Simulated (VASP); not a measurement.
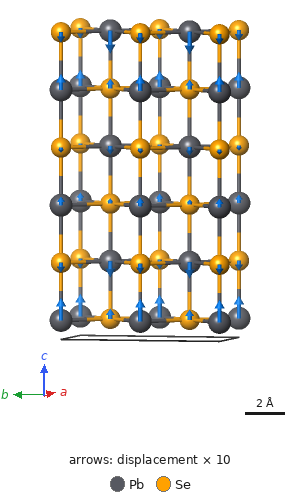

A relaxation of a slab of composition PbSe. The starting structure is drawn; blue arrows show the displacements, 10 times their true length.

Style: ball-and-stick. Shown: the 1 × 2 repeat of the cell, outlined in the plane, without the vacuum, from a free direction.

The run lets the atoms move in a fixed cell.

Computed with VASP, Kohn-Sham DFT of a periodic cell, LDA, VASP PAW LDA potentials, recommended.

Input file:
```
PREC = Accurate ; ENCUT = 520
EDIFF = 1E-6 ; ISMEAR = 0
SIGMA = 0.03 ; LREAL = F
LASPH = T ; NELM = 120
ALGO = Normal ; ISIF = 2
LWAVE = F ; LCHARG = F
LDIPOL = T ; IDIPOL = 3
DIPOL = 0.5 0.5 0.500 ; IBRION = 2
NSW = 90 ; EDIFFG = -0.01
KPAR = 4
```

Run as
```bash
cat potpaw_LDA.64/Pb_d/POTCAR potpaw_LDA.64/Se/POTCAR > POTCAR
mpirun -np 4 vasp_std > vasp.out
```

> Which element moves most?

Lead: up to 0.12 Å, against 0.05 Å for selenium.

> What happened in the run?

Over 14 geometry steps the energy falls by 0.126 eV per cell of the calculation. Largest force component: 0.41 eV/Å at the start, 0.006 eV/Å at the end. The largest moves relative to the layer's centre, 0.12 Å, are those of Pb atoms. Largest moves by element: Pb 0.12 Å, Se 0.05 Å. The cell doesn't change. Near-neighbour distances that change, for instance: Pb–Se 3.024 → 2.853 Å, Pb–Se 3.024 → 2.884 Å, Pb–Se 3.024 → 3.137 Å, Pb–Se 3.024 → 2.951 Å. Bond angles that change, for instance: Pb–Se–Pb 180.0° → 177.5°, Se–Pb–Se 180.0° → 177.5°.

The LDA relaxation behind this (12 atoms in its input) took 13 min of wall time on 4 MPI ranks of Intel Xeon Platinum 8488C (Sapphire Rapids). The host was shared, so the time is rough.
